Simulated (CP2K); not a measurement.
# SnH2O2 (SMILES [OH][Sn][OH]) at AM1

Aim: the energy change on altering one bond length of SnH2O2 at AM1, from 2 runs. 

Program for the calculation: CP2K 2026.2.

5 further runs of the same task are left out: 3 that didn't finish, 2 set aside as unsound or not needed.

## Step 1: The structure to begin with

The species is SnH2O2 (5 atoms), meant as a singlet with charge 0. SMILES: `[OH][Sn][OH]`. The shape is that of a PBE0-D4/def2-TZVP optimisation. This is one conformer, not always the lowest.

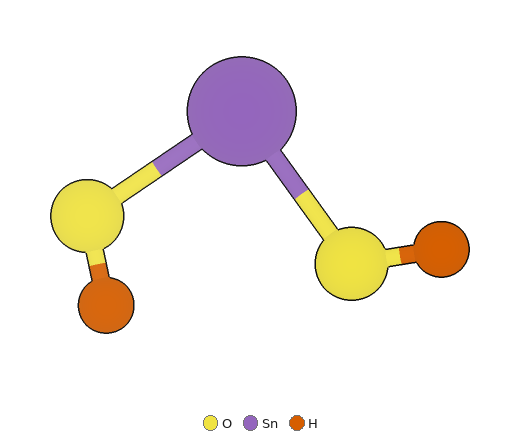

The structure, seen from a chosen angle (oxygen yellow, tin purple, hydrogen orange).

## Step 2: The energy at AM1

File mol.inp:

```
&GLOBAL
  PROJECT mol
  RUN_TYPE ENERGY
  PRINT_LEVEL MEDIUM
&END GLOBAL
&FORCE_EVAL
  METHOD Quickstep
  &DFT
    &QS
      METHOD AM1
      EPS_DEFAULT 1.0E-10
      &SE
        &COULOMB
          CUTOFF [angstrom] 50
          RC_RANGE [angstrom] 0
        &END COULOMB
        &EXCHANGE
          CUTOFF [angstrom] 50
          RC_RANGE [angstrom] 0
        &END EXCHANGE
      &END SE
    &END QS
    &POISSON
      PERIODIC NONE
      POISSON_SOLVER ANALYTIC
    &END POISSON
    &SCF
      SCF_GUESS ATOMIC
      EPS_SCF 1.0E-07
      MAX_SCF 50
      &OT
        MINIMIZER CG
        PRECONDITIONER FULL_SINGLE_INVERSE
      &END OT
      &OUTER_SCF
        EPS_SCF 1.0E-07
        MAX_SCF 5
      &END OUTER_SCF
    &END SCF
    &PRINT
      &MOMENTS
        PERIODIC F
        REFERENCE COM
        MAX_MOMENT 1
      &END MOMENTS
      &MO_CUBES
        NLUMO 3
        NHOMO -1
        WRITE_CUBE F
      &END MO_CUBES
      &HIRSHFELD OFF
      &END HIRSHFELD
    &END PRINT
  &END DFT
  &SUBSYS
    &CELL
      ABC 11.5 9.6 9.6
      PERIODIC NONE
    &END CELL
    &COORD
      SCALED T
      O    0.42916522   0.53147917   0.43765104
      Sn   0.50139130   0.41463542   0.58501563
      O    0.65056522   0.51326042   0.56784896
      H    0.34943478   0.51237500   0.41498438
      H    0.64755652   0.58536458   0.49811979
    &END COORD
  &END SUBSYS
&END FORCE_EVAL
```

On the command line:

```console
OMP_NUM_THREADS=1 cp2k.psmp -i mol.inp > mol.out 2>&1
```

Output:

```text
CP2K| version string:                                       CP2K version 2026.2
[...]
 GLOBAL| Method name                                                        CP2K
[...]
 GLOBAL| Run type                                                         ENERGY
[...]
                             - Atoms:                                          5
[...]
                             - Spherical basis functions:                     14
[...]
 Number of electrons:                                                         18
[...]
     1 OT CG       0.80E-01    0.0     0.42157488       -25.0496538931 -2.50E+01
[...]
     7 OT CG       0.21E+00    0.0     0.00000008       -27.6341148125 -6.50E-13
  *** SCF run converged in     7 steps ***
  Core-core repulsion energy [eV]:                            714.54518412920106
  Core Hamiltonian energy [eV]:                             -1282.75816785028906
  Two-electron integral energy [eV]:                         -367.49904395466484
  Electronic energy [eV]:                                   -1466.50768982762156
  Total energy [eV]:                                         -751.96250569842050
  Atomic reference energy [eV]:                               748.49569379770048
  Heat of formation [kcal/mol]:                               -79.94658799490270
[...]
 SE_DIPOLE| Moment [Debye]          2.48363779       2.09782422      -0.92557785
 SE_DIPOLE| Derivative [a.u.]       0.00000000       0.00000000       0.00000000
 *** WARNING in qs_scf_post_se.F:140 :: Printing of MO cube files not ***
 *** implemented for Semi-Empirical method.                           ***
 ENERGY| Total FORCE_EVAL ( QS ) energy [hartree]            -27.634114812475552
[...]
```

Run time: 0.78 s. Hardware: 1 thread of Arm Neoverse V1, shared host.

## Step 3: The distorted shape

File job.inp:

```
&FORCE_EVAL
  METHOD Quickstep
  &DFT
    &QS
      METHOD AM1
      EPS_DEFAULT 1.0E-10
      &SE
        &COULOMB
          CUTOFF [angstrom] 50
          RC_RANGE [angstrom] 0
        &END COULOMB
        &EXCHANGE
          CUTOFF [angstrom] 50
          RC_RANGE [angstrom] 0
        &END EXCHANGE
      &END SE
    &END QS
    &POISSON
      PERIODIC NONE
      POISSON_SOLVER ANALYTIC
    &END POISSON
    &SCF
      SCF_GUESS ATOMIC
      EPS_SCF 1.0E-07
      MAX_SCF 50
      &OT
        MINIMIZER CG
        PRECONDITIONER FULL_SINGLE_INVERSE
      &END OT
      &OUTER_SCF
        EPS_SCF 1.0E-07
        MAX_SCF 5
      &END OUTER_SCF
    &END SCF
    &PRINT
      &MOMENTS
        PERIODIC F
        REFERENCE COM
        MAX_MOMENT 1
      &END MOMENTS
      &MO_CUBES
        NLUMO 3
        NHOMO -1
        WRITE_CUBE F
      &END MO_CUBES
      &HIRSHFELD OFF
      &END HIRSHFELD
    &END PRINT
  &END DFT
  &SUBSYS
    &CELL
      ABC 13.5 10.8 9.6
      PERIODIC NONE
    &END CELL
    &COORD
      SCALED T
      O    0.36341378   0.47538079   0.43765104
      Sn   0.42493970   0.37151968   0.58501563
      O    0.70450474   0.56438773   0.54724865
      H    0.29549526   0.45839931   0.41498438
      H    0.70194178   0.62848032   0.47751948
    &END COORD
  &END SUBSYS
&END FORCE_EVAL

&GLOBAL
  PROJECT job
  RUN_TYPE ENERGY
  PRINT_LEVEL MEDIUM
&END GLOBAL
```

On the command line:

```console
OMP_NUM_THREADS=1 cp2k.psmp job.inp > job.out
```

Output:

```text
CP2K| version string:                                       CP2K version 2026.2
[...]
 GLOBAL| Method name                                                        CP2K
[...]
 GLOBAL| Run type                                                         ENERGY
[...]
                             - Atoms:                                          5
[...]
                             - Spherical basis functions:                     14
[...]
 Number of electrons:                                                         18
[...]
     1 OT CG       0.80E-01    0.0     0.44052947       -24.9033492317 -2.49E+01
[...]
    24 OT CG       0.14E+00    0.0     0.00000010       -27.4342083925 -4.41E-13
  *** SCF run converged in    24 steps ***
  Core-core repulsion energy [eV]:                            538.46274262871532
  Core Hamiltonian energy [eV]:                             -1275.21048187900578
  Two-electron integral energy [eV]:                          -19.55007223907985
  Electronic energy [eV]:                                   -1284.98551799854567
  Total energy [eV]:                                         -746.52277536983036
  Atomic reference energy [eV]:                               748.49569379770048
  Heat of formation [kcal/mol]:                                45.49658337902109
[...]
 SE_DIPOLE| Moment [Debye]         11.64245695       7.01258681      -1.67279434
 SE_DIPOLE| Derivative [a.u.]       0.00000000       0.00000000       0.00000000
 *** WARNING in qs_scf_post_se.F:140 :: Printing of MO cube files not ***
 *** implemented for Semi-Empirical method.                           ***
 ENERGY| Total FORCE_EVAL ( QS ) energy [hartree]            -27.434208392527729
[...]
```

Wall time 0.93 s (1 thread of Arm Neoverse V1, shared host).

## Step 4: What came out

Level: AM1.

```
                                                          quantity           value
                                         first shape: total energy    -27.63411 Eh
                                        first shape: dipole moment          3.38 D
                                    first shape: heat of formation  -79.9 kcal/mol
                                     distorted shape: total energy    -27.43421 Eh
                                    distorted shape: dipole moment         13.69 D
                                distorted shape: heat of formation   45.5 kcal/mol
energy change with the Sn2–O3 bond stretched from 1.966 to 4.326 Å        5.440 eV
```

**Reading.** One bond (distorted shape) is far stretched, which a spin-restricted single reference describes badly. With the Sn2–O3 bond stretched from 1.966 to 4.326 Å the energy rises by 5.44 eV (525 kJ/mol). The first shape isn't relaxed at this level, so the change isn't measured from a minimum. A restricted reference can't describe the breaking bond well at this length.
